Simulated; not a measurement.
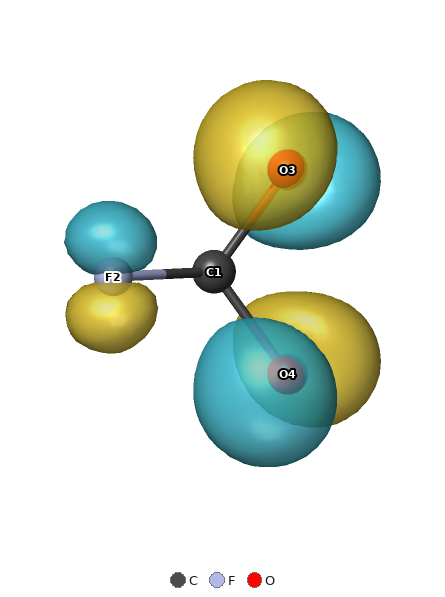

Figure. CFO2 (SMILES O=C([O-])F) (charge −1, triplet). The HOMO−1 (α) at ±0.15 Å⁻³ᐟ² (yellow and cyan are the two phases), seen at a tilt.

Geometry: B3LYP-D3(BJ)/def2-SVPD; the highest occupied orbital lies above zero, a sign that basis and functional describe the outermost electron poorly.

All numbers below come from isolated molecule in a Gaussian basis; Kohn-Sham density functional theory, functional PBE0.

The calculation's input:

```
crystal:
  periodic: [false, false, false]
  atoms:
    - symbol: C
      position_ang: [-0.884605, 0.442714, -0.575707]
    - symbol: F
      position_ang: [0.485957, -0.138792, -0.442770]
    - symbol: O
      position_ang: [-1.108800, 1.375663, 0.307433]
    - symbol: O
      position_ang: [-1.090373, 0.946255, -1.760906]
basis:
  gaussian:
    orbitals: def2-TZVPD
total_charge: -1
magnetization:
  spin_polarized: true
  initial_magnetization: 2
hamiltonian:
  xc: pbe0
output: {forces: true, orbitals: {seedname: orbitals}}
```

Command:

```sh
dft run input.yaml --threads 2 --pin off --max-ram 4350MiB --events-out events.jsonl --progress --plain --runs-dir runs
```

Question: Where does this orbital lie, and at what energy?

Answer: Its weight (Hirshfeld) is mainly on O4 (about 40 %), O3 (about 40 %) and F2 (about 10 %); largely a combination of lone pairs on O4, O3 and F2. Its energy is −3.07 eV.

Cost: the run behind this (4 atoms in its input) took 11 s of wall time on 2 threads of AMD EPYC (Zen 3). The host was shared with other jobs. The program was a development build.
